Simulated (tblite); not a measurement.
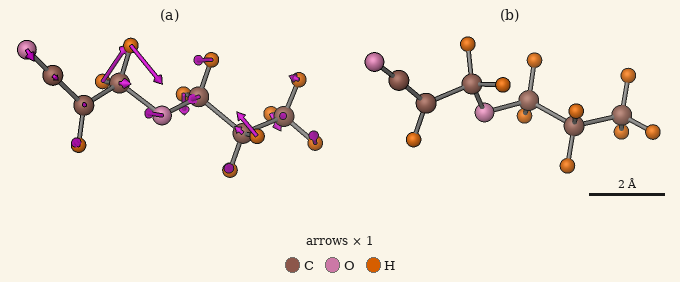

The structure of C$_{6}$H$_{10}$O$_{2}$ (charge +1, multiplicity 2) before (left) and after (right) a relaxation, at one scale. The purple arrows give the displacements, at their true length.

A ball-and-stick model, seen at a tilt.

Method: GFN2-xTB geometry optimisation, gas phase (tblite). 

Question: Summarise the run.

Answer: Over 216 geometry steps the energy falls by 0.602 eV. The largest move after the best rigid fit is that of an H atom, 1.54 Å. Largest moves by element: H 1.54 Å, O 0.96 Å, C 0.67 Å. Near-neighbour distances that change, for instance: C–C 1.418 → 1.319 Å, C–O 1.436 → 1.381 Å, C–O 1.184 → 1.140 Å, C–O 1.429 → 1.400 Å. Among the angles between lasting bonds that change: C–O–C 110.4° → 117.2°, C–C–C 121.5° → 126.7°, O–C–H 110.2° → 105.2°. Among other motions, groups turn about C–O by about 100°, C–C by about 50°. Cost: 1.4 s on 1 thread of Arm Neoverse V1, on a shared host.
